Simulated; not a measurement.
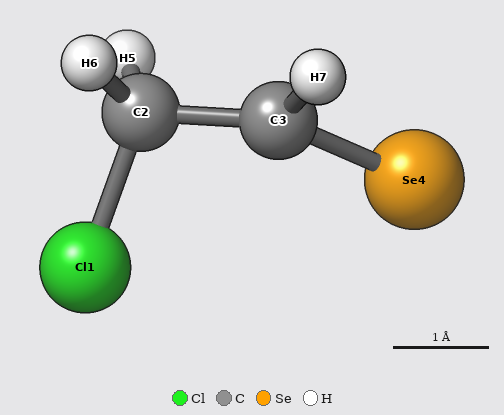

*The starting structure (ball-and-stick view, seen at a tilt; atoms are numbered from 1 in the order of the input).*

**Geometry relaxation, with input and output: C2H3ClSe**

The run: geometry relaxation of C2H3ClSe. Method and program: RKS PBE0-D4/def2-SVP.

It belongs to a series of runs on one base structure; here: end point A relaxed. Figures and captions count atoms from 1; the log counts them from 0 in places.

The input
```yaml
crystal:
  periodic: [false, false, false]
  atoms:
    - { symbol: Cl, position_ang: [-1.8997, 0.148, 0.5249] }
    - { symbol: C, position_ang: [-0.2529, 0.6221, 0.2158] }
    - { symbol: C, position_ang: [0.4829, -0.5977, -0.1685] }
    - { symbol: Se, position_ang: [0.3586, -1.7582, -1.5697] }
    - { symbol: H, position_ang: [-0.1933, 1.3516, -0.6313] }
    - { symbol: H, position_ang: [0.1812, 1.0923, 1.1335] }
    - { symbol: H, position_ang: [1.3843, -0.926, 0.4497] }
basis:
  gaussian: { orbitals: def2-SVP }
hamiltonian:
  xc: pbe0
  dispersion: d4
relax:
  f_tol: 0.02
  max_steps: 50
output:
  orbitals: {}
```

Run on 2 threads of Arm Neoverse V1, 24 GiB of memory available, shared host.

Run as:
```bash
dft run input.yaml --threads 2 --pin off --max-ram 3072MiB --backend cpu --events-out ev --progress --plain --runs-dir out
```

The program's output
```
The last accepted step is kept in [file] (removed where the run ends without a failure and the disk answers)
Engine: dft, aarch64-unknown-linux-gnu
Functional definition: PBE0
  parameter a = 0.25
  parameter kappa = 0.804
  parameter beta = 0.06672455060314922
  exchange = (1 - a)*pbe_x(kappa = kappa, mu = beta*pi^2/3) + a*exact_x
  correlation = pbe_c(beta = beta)
996 factors; integrals over basis functions are off by at most 3.3e-4 eV
mean field evaluation 1: about -79962.6246 eV, gradient 3.6e1 eV
mean field evaluation 2: about -79953.9921 eV, gradient 6.3e1 eV
mean field evaluation 4: about -79965.8083 eV, gradient 3.5e0 eV
mean field evaluation 8: about -79965.8562 eV, gradient 5.1e-2 eV
mean field evaluation 16: about -79965.8562 eV, gradient 4.8e-5 eV
mean field -79965.85619226 eV, -2938.6910122614 hartree, gradient 4.8e-5 eV, S^2 0.000000; 0 other end points of the search recorded, 0 dependent functions left out
the calculation of the forces begins
reference -79965.85621422 eV, -2938.6910130685 hartree; 33, 33 occupied and 60, 60 virtual orbitals, 996 factors
relax step   1: F+E_penalty+E_count = -79966.00107716 eV  Δ(F+E_penalty+E_count) = +0.000e0 eV  max|allowed force component| = 2.581e0 eV/Å  Δτ_max = 0.0000 Å  (27 SCF iters, accepted)
these checks for a lower state are left out or cut short: starts, cluster_reference, orbital_swaps, neighbouring_geometries, increment
996 factors; integrals over basis functions are off by at most 3.5e-4 eV
mean field -79966.12460538 eV, -2938.7008762616 hartree, gradient 9.0e-6 eV, S^2 0.000000; 0 other end points of the search recorded, 0 dependent functions left out
[... from here on the field's lines of each further geometry are left out, up to the last ...]
relax step   2: F+E_penalty+E_count = -79966.27086383 eV  Δ(F+E_penalty+E_count) = -2.698e-1 eV  max|allowed force component| = 1.469e0 eV/Å  Δτ_max = 0.0999 Å  (33 SCF iters, accepted)
relax step   3: F+E_penalty+E_count = -79966.26714824 eV  Δ(F+E_penalty+E_count) = +3.716e-3 eV  max|allowed force component| = 7.679e-1 eV/Å  Δτ_max = 0.1096 Å  (33 SCF iters, rejected (line search))
relax step   4: F+E_penalty+E_count = -79966.31900430 eV  Δ(F+E_penalty+E_count) = -4.814e-2 eV  max|allowed force component| = 4.192e-1 eV/Å  Δτ_max = 0.0547 Å  (33 SCF iters, accepted)
relax step   5: F+E_penalty+E_count = -79966.33583399 eV  Δ(F+E_penalty+E_count) = -1.683e-2 eV  max|allowed force component| = 1.269e-1 eV/Å  Δτ_max = 0.0962 Å  (33 SCF iters, accepted)
relax step   6: F+E_penalty+E_count = -79966.35978882 eV  Δ(F+E_penalty+E_count) = -2.395e-2 eV  max|allowed force component| = 3.497e-1 eV/Å  Δτ_max = 0.1484 Å  (31 SCF iters, accepted)
relax step   7: F+E_penalty+E_count = -79966.38404984 eV  Δ(F+E_penalty+E_count) = -2.426e-2 eV  max|allowed force component| = 7.977e-1 eV/Å  Δτ_max = 0.1927 Å  (32 SCF iters, accepted)
relax step   8: F+E_penalty+E_count = -79966.44370394 eV  Δ(F+E_penalty+E_count) = -5.965e-2 eV  max|allowed force component| = 2.420e-1 eV/Å  Δτ_max = 0.2000 Å  (32 SCF iters, accepted)
relax step   9: F+E_penalty+E_count = -79966.47185066 eV  Δ(F+E_penalty+E_count) = -2.815e-2 eV  max|allowed force component| = 1.201e-1 eV/Å  Δτ_max = 0.1999 Å  (31 SCF iters, accepted)
relax step  10: F+E_penalty+E_count = -79966.41137920 eV  Δ(F+E_penalty+E_count) = +6.047e-2 eV  max|allowed force component| = 1.143e0 eV/Å  Δτ_max = 0.1255 Å  (30 SCF iters, rejected (line search))
relax step  11: F+E_penalty+E_count = -79966.47614312 eV  Δ(F+E_penalty+E_count) = -4.292e-3 eV  max|allowed force component| = 6.109e-2 eV/Å  Δτ_max = 0.0607 Å  (32 SCF iters, accepted)
relax step  12: F+E_penalty+E_count = -79966.47682600 eV  Δ(F+E_penalty+E_count) = -6.829e-4 eV  max|allowed force component| = 3.569e-2 eV/Å  Δτ_max = 0.0306 Å  (32 SCF iters, accepted)
relax step  13: F+E_penalty+E_count = -79966.47697266 eV  Δ(F+E_penalty+E_count) = -1.467e-4 eV  max|allowed force component| = 2.275e-2 eV/Å  Δτ_max = 0.0129 Å  (28 SCF iters, accepted)
the calculation of the forces begins
reference -79966.33721843 eV, -2938.7086896470 hartree; 33, 33 occupied and 60, 60 virtual orbitals, 996 factors
relax step  14: F+E_penalty+E_count = -79966.47703345 eV  Δ(F+E_penalty+E_count) = -6.078e-5 eV  max|allowed force component| = 9.903e-3 eV/Å  Δτ_max = 0.0062 Å  (26 SCF iters, accepted)
```

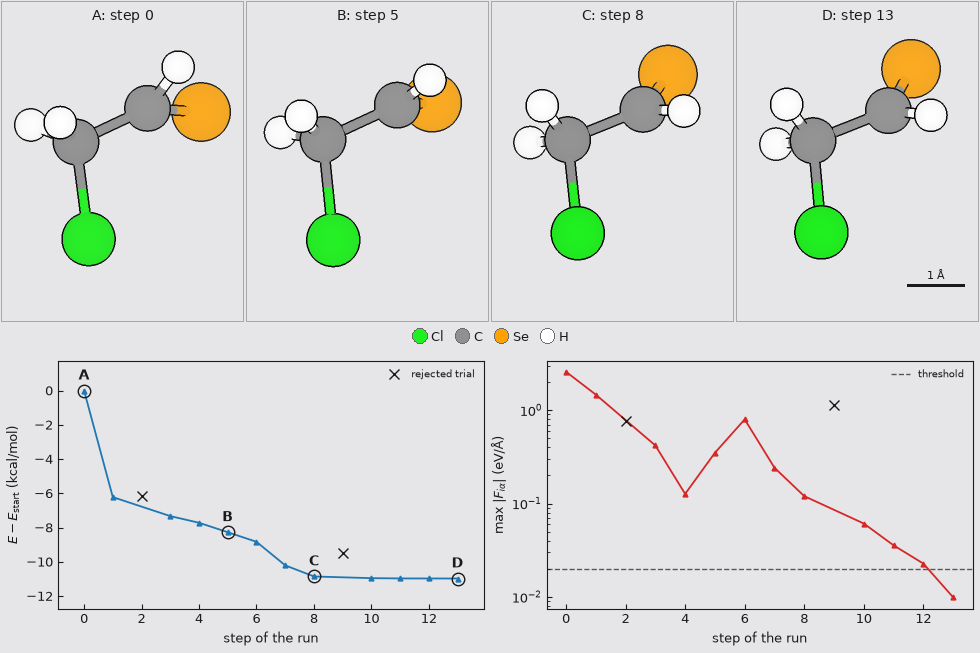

*Frames of the relaxation (ball-and-stick view, seen at a tilt) above the curves, on which the letters mark them (the first geometry is step 0 here and step 1 in the log).*

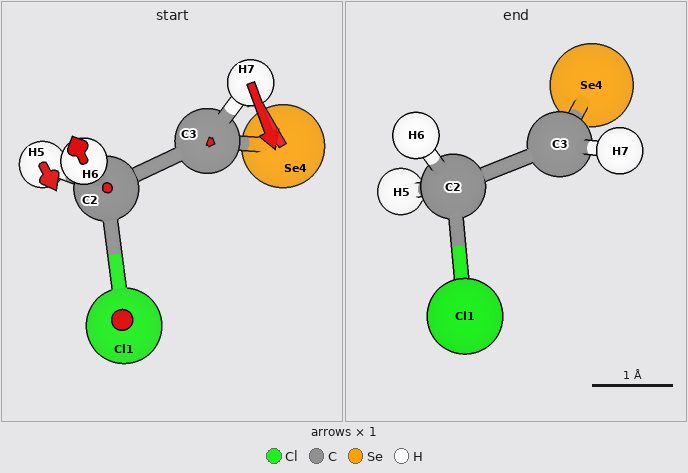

*Before (left) and after (right) the relaxation, at one scale (ball-and-stick view, seen at a tilt). The red arrows give the displacements, at true length.*

The energy falls by 11.0 kcal/mol in 13 geometry steps. The largest force component goes from 2.6 to 0.0099 eV/Å. The line search rejected the trial steps at points 2, 9 (counted from 0) and went back. The atom that moves furthest after the best rigid fit is H7 (0.92 Å). By element the largest moves are H 0.92 Å, Se 0.89 Å, Cl 0.63 Å, C 0.11 Å. Among the contacts that change: C3–Se4 1.824 → 1.749 Å, Cl1–C2 1.741 → 1.792 Å, C3–H7 1.141 → 1.100 Å, C2–H5 1.120 → 1.097 Å. Among the angles that change: Se4–C3–H7 106.7° → 120.5°, C2–C3–Se4 133.8° → 124.7°, C2–C3–H7 119.4° → 114.8°. (Atoms are counted from 1 in the order of the input.)

```
996 factors; integrals over basis functions are off by at most 3.8e-4 eV
mean field -79966.33719710 eV, -2938.7086888633 hartree, gradient 1.7e-5 eV, S^2 0.000000; 1 other end points of the search recorded, 0 dependent functions left out
the calculation of the forces begins
reference -79966.33721843 eV, -2938.7086896470 hartree; 33, 33 occupied and 60, 60 virtual orbitals, 996 factors
Total energy: -79966.47705477 eV, -2938.7138285379 hartree
Atom 0 at    -1.673800     0.269660     1.156591 Å, force    -0.003538    -0.002692     0.001595 eV/Å
Atom 1 at    -0.246440     0.572370     0.116860 Å, force     0.002327    -0.005978     0.001874 eV/Å
Atom 2 at     0.469508    -0.699480    -0.163663 Å, force    -0.001303    -0.000764    -0.004238 eV/Å
Atom 3 at     1.009493    -1.210437    -1.746933 Å, force     0.000871    -0.000931     0.001963 eV/Å
Atom 4 at    -0.580224     1.064051    -0.805716 Å, force     0.000211     0.009903     0.001648 eV/Å
Atom 5 at     0.413097     1.257124     0.675879 Å, force    -0.000061     0.003236    -0.006769 eV/Å
Atom 6 at     0.669467    -1.321189     0.721381 Å, force     0.001493    -0.002773     0.003927 eV/Å
Dipole moment:     0.160244     0.195199     0.099473 e Å
```

Trajectory as extended XYZ (Å, eV, eV/Å), 14 frames, from step=1 to step=14
```
7
Properties=species:S:1:pos:R:3:forces:R:3 step=1 energy=-79966.00108
Cl   -1.8997    0.1480    0.5249   -1.1901   0.1517   0.2484
C    -0.2529    0.6221    0.2158    0.7948   0.5583  -0.3442
C     0.4829   -0.5977   -0.1685    2.5299  -2.5807  -0.9392
Se    0.3586   -1.7582   -1.5697   -0.4288   1.5976   1.3228
H    -0.1933    1.3516   -0.6313   -0.2655  -0.2449   0.4846
H     0.1812    1.0923    1.1335   -0.2611  -0.2879  -0.5502
H     1.3843   -0.9260    0.4497   -1.1792   0.8059  -0.2222
7
Properties=species:S:1:pos:R:3:forces:R:3 step=2 energy=-79966.27086
Cl   -1.9162    0.1590    0.5240   -0.4869  -0.0468   0.1021
C    -0.2391    0.5821    0.1927    0.6381   0.6084  -0.1234
C     0.5783   -0.6034   -0.1806    0.2542  -1.4685  -0.4181
Se    0.2916   -1.6841   -1.5686    0.1787   0.7691   0.7177
H    -0.2187    1.3242   -0.6296   -0.1224  -0.1596   0.1385
H     0.1803    1.0673    1.0909   -0.1265  -0.0685  -0.0920
H     1.3850   -0.9130    0.5256   -0.3351   0.3660  -0.3248
7
Properties=species:S:1:pos:R:3:forces:R:3 step=3 energy=-79966.26715 accepted=F
Cl   -1.9608    0.2388    0.5691   -0.0317  -0.1275  -0.0047
C    -0.2457    0.5469    0.1929    0.1697   0.1450   0.2198
C     0.5465   -0.6893   -0.1229    0.3127   0.3282  -0.7679
Se    0.3381   -1.5976   -1.6174    0.0343  -0.0438   0.4890
H    -0.2262    1.2476   -0.6561   -0.0275  -0.1336  -0.0361
H     0.1873    1.0641    1.0572   -0.0219   0.0245   0.1353
H     1.4220   -0.8785    0.5314   -0.4356  -0.1926  -0.0353
7
Properties=species:S:1:pos:R:3:forces:R:3 step=4 energy=-79966.31900
Cl   -1.9264    0.1849    0.5566   -0.1559  -0.0596   0.0433
C    -0.2299    0.5802    0.1896    0.2381   0.1402  -0.0989
C     0.5724   -0.6310   -0.1730    0.0887  -0.4192  -0.0368
Se    0.3250   -1.6443   -1.5856    0.0316   0.2118   0.1632
H    -0.2384    1.2911   -0.6537   -0.0189  -0.0297   0.1149
H     0.1892    1.0680    1.0820   -0.0295   0.0388  -0.0852
H     1.3692   -0.9168    0.5385   -0.1542   0.1176  -0.1004
7
Properties=species:S:1:pos:R:3:forces:R:3 step=5 energy=-79966.33583
Cl   -1.9168    0.1850    0.6195    0.0810  -0.0415   0.0517
C    -0.2229    0.5800    0.1799    0.0394   0.0193  -0.0737
C     0.5643   -0.6510   -0.1589   -0.0014  -0.0049  -0.0496
Se    0.3851   -1.5834   -1.6294    0.0207   0.0495   0.0420
H    -0.2782    1.2634   -0.6790    0.0073  -0.0496  -0.0173
H     0.2208    1.1077    1.0337   -0.0201   0.0228   0.0446
H     1.3088   -0.9697    0.5886   -0.1269   0.0044   0.0024
7
Properties=species:S:1:pos:R:3:forces:R:3 step=6 energy=-79966.35979
Cl   -1.8888    0.1727    0.7115    0.3497   0.0286   0.0162
C    -0.2113    0.5859    0.1635   -0.1381  -0.0393   0.0037
C     0.5556   -0.6666   -0.1475   -0.0162   0.1435  -0.0780
Se    0.4684   -1.5037   -1.6870    0.0862   0.0620   0.2020
H    -0.3323    1.2298   -0.7194    0.0279  -0.1370  -0.0101
H     0.2626    1.1629    0.9714   -0.0564  -0.0594   0.0221
H     1.2070   -1.0489    0.6620   -0.2531   0.0016  -0.1560
7
Properties=species:S:1:pos:R:3:forces:R:3 step=7 energy=-79966.38405
Cl   -1.8377    0.1563    0.8326    0.5673   0.1497  -0.0981
C    -0.1982    0.5983    0.1444   -0.3310  -0.1675   0.0834
C     0.5423   -0.6726   -0.1394   -0.0107  -0.0807  -0.4367
Se    0.5863   -1.4191   -1.7479    0.1045   0.2825   0.7977
H    -0.3936    1.1862   -0.7661    0.0396  -0.1628   0.0918
H     0.3089    1.2243    0.8986   -0.0853  -0.1276  -0.0420
H     1.0531   -1.1413    0.7320   -0.2843   0.1064  -0.3961
7
Properties=species:S:1:pos:R:3:forces:R:3 step=8 energy=-79966.44370
Cl   -1.7444    0.1550    0.9604    0.0463   0.1149   0.0082
C    -0.2059    0.5951    0.1315   -0.1442   0.1277   0.1059
C     0.5112   -0.6650   -0.1500    0.1272  -0.2420   0.0288
Se    0.7296   -1.3259   -1.7567    0.1123  -0.0278   0.0891
H    -0.4427    1.1174   -0.7998   -0.1352   0.1598  -0.0245
H     0.3514    1.2530    0.8199   -0.0279  -0.0625  -0.0682
H     0.8619   -1.1975    0.7492    0.0215  -0.0701  -0.1392
7
Properties=species:S:1:pos:R:3:forces:R:3 step=9 energy=-79966.47185
Cl   -1.7013    0.2325    1.0882    0.0382  -0.0037   0.0109
C    -0.2292    0.5826    0.1168   -0.1021  -0.0943   0.0817
C     0.4908   -0.6877   -0.1618   -0.0933   0.0133  -0.0943
Se    0.9192   -1.2623   -1.7600    0.0181   0.0275   0.1201
H    -0.5480    1.0910   -0.7998    0.0671   0.0499  -0.0449
H     0.3962    1.2474    0.7329    0.0176   0.0622  -0.0429
H     0.7335   -1.2714    0.7380    0.0544  -0.0550  -0.0305
7
Properties=species:S:1:pos:R:3:forces:R:3 step=10 energy=-79966.41138 accepted=F
Cl   -1.6781    0.2686    1.1435   -0.2894   0.1589   0.1677
C    -0.2497    0.5711    0.1217   -0.1849  -0.1195  -0.1626
C     0.4014   -0.7323   -0.1510    1.1434   0.3182   0.1729
Se    0.9936   -1.1637   -1.7383   -0.1104  -0.2626  -0.1613
H    -0.5491    1.0504   -0.8241   -0.1095   0.0018   0.1753
H     0.4199    1.2575    0.6693    0.0064  -0.1423   0.0238
H     0.7231   -1.3195    0.7332   -0.4557   0.0454  -0.2158
7
Properties=species:S:1:pos:R:3:forces:R:3 step=11 energy=-79966.47614
Cl   -1.6847    0.2492    1.1296    0.0100   0.0282  -0.0100
C    -0.2401    0.5774    0.1176   -0.0143  -0.0183   0.0322
C     0.4763   -0.6939   -0.1603    0.0071  -0.0506   0.0178
Se    0.9683   -1.2277   -1.7518    0.0216  -0.0106   0.0106
H    -0.5604    1.0741   -0.8073   -0.0117   0.0089   0.0192
H     0.4055    1.2585    0.6968   -0.0078   0.0010  -0.0087
H     0.6962   -1.3056    0.7298   -0.0049   0.0415  -0.0611
7
Properties=species:S:1:pos:R:3:forces:R:3 step=12 energy=-79966.47683
Cl   -1.6808    0.2657    1.1478    0.0170  -0.0056  -0.0090
C    -0.2461    0.5733    0.1180    0.0021   0.0018  -0.0255
C     0.4710   -0.6978   -0.1649   -0.0028   0.0103  -0.0086
Se    0.9982   -1.2224   -1.7482   -0.0112   0.0213   0.0046
H    -0.5742    1.0712   -0.8036   -0.0035  -0.0027   0.0060
H     0.4099    1.2551    0.6846    0.0002  -0.0029  -0.0032
H     0.6829   -1.3129    0.7207   -0.0018  -0.0222   0.0357
7
Properties=species:S:1:pos:R:3:forces:R:3 step=13 energy=-79966.47697
Cl   -1.6739    0.2644    1.1532   -0.0097   0.0106   0.0040
C    -0.2460    0.5731    0.1161    0.0030  -0.0045   0.0174
C     0.4696   -0.6988   -0.1630    0.0014   0.0019  -0.0072
Se    1.0050   -1.2135   -1.7460    0.0107  -0.0099  -0.0227
H    -0.5782    1.0689   -0.8049   -0.0045  -0.0096  -0.0059
H     0.4128    1.2572    0.6764    0.0017   0.0064   0.0101
H     0.6718   -1.3192    0.7226   -0.0025   0.0051   0.0043
7
Properties=species:S:1:pos:R:3:forces:R:3 step=14 energy=-79966.47703
Cl   -1.6738    0.2697    1.1566   -0.0035  -0.0027   0.0016
C    -0.2464    0.5724    0.1169    0.0023  -0.0060   0.0019
C     0.4695   -0.6995   -0.1637   -0.0013  -0.0008  -0.0042
Se    1.0095   -1.2104   -1.7469    0.0009  -0.0009   0.0020
H    -0.5802    1.0641   -0.8057    0.0002   0.0099   0.0016
H     0.4131    1.2571    0.6759   -0.0001   0.0032  -0.0068
H     0.6695   -1.3212    0.7214    0.0015  -0.0028   0.0039
```

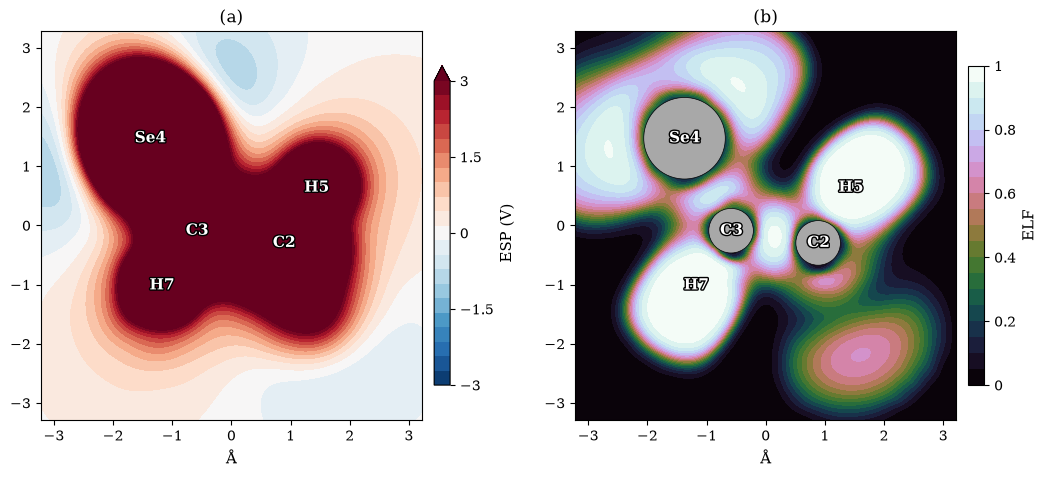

*(a) electrostatic potential; (b) electron localisation function on the plane of atoms Se4, C3 and H7. Grey discs, where drawn, cover atomic cores.*

Atoms in the plane: C, Se and H.

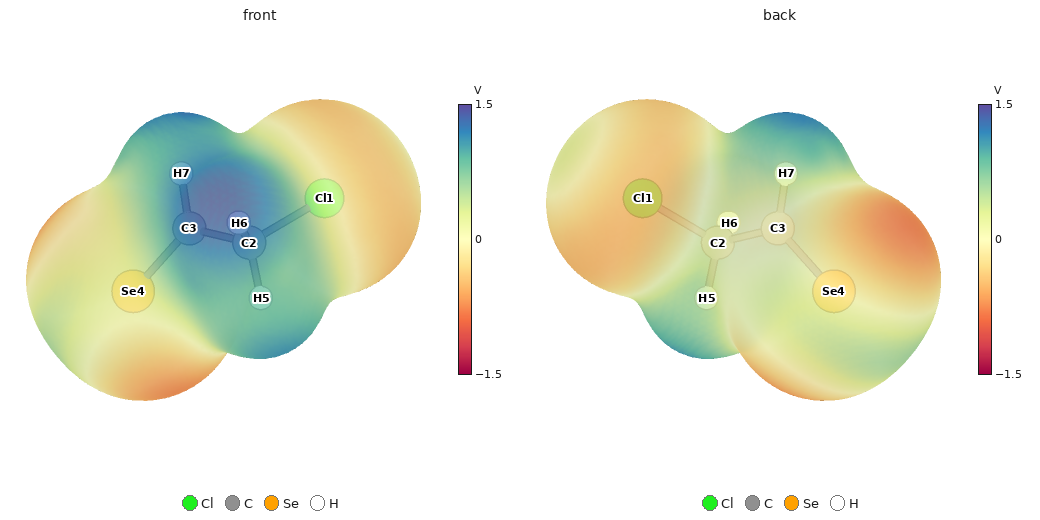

*The molecular electrostatic potential painted on the density surface at 0.002 e/bohr³, seen at a tilt and from behind; the colour scale runs from red (negative) to blue (positive).*

A positive charge is drawn to the negative regions and a negative charge to the positive ones.

Key numbers

```tsv
quantity	value
outcome	converged
total energy	−79966.4771 eV
mean-field energy	−79966.3372 eV
largest force (length of the vector) at the end	0.010 eV/Å
wall time	35 s (CPU time 67 s)
peak memory	0.2 GiB
```
